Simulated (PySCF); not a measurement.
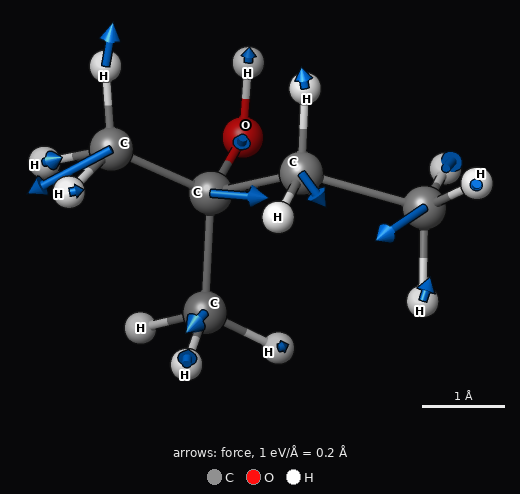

Starting geometry of C₅H₁₂O with the computed forces as blue arrows. The picture is a ball-and-stick view, seen at a tilt.

The start comes from MMFF94s. Its atoms were then displaced at random by about 0.03 Å.

These are results of PBE0-D3(BJ)/def2-SVP geometry optimisation, gas phase in PySCF, not measurements. 

What follows when this structure is relaxed?

Answer. It isn't relaxed: the largest force vector, on a C atom, is 6.20 eV/Å. The final displacements follow the starting forces only in part (cosine between the two patterns 0.56). The energy falls by 21.5 kcal/mol in 8 geometry steps. An H atom moves most after the best rigid fit: 0.11 Å. By element the largest moves are H 0.11 Å, C 0.11 Å, O 0.05 Å. Near-neighbour distances that change, for instance: C–C 1.623 → 1.519 Å, C–C 1.448 → 1.527 Å, C–H 1.176 → 1.100 Å, C–H 1.032 → 1.103 Å. Bond angles that change, for instance: H–C–H 97.7° → 108.6°, C–C–H 120.2° → 111.6°, C–C–H 118.7° → 110.7°.

The PBE0-D3(BJ)/def2-SVP geometry optimisation behind this (18 atoms in its input) took 1.9 min (wall time) on one thread of Arm Neoverse N1, with a peak memory of 0.57 GiB. The host was shared, so the time is rough.
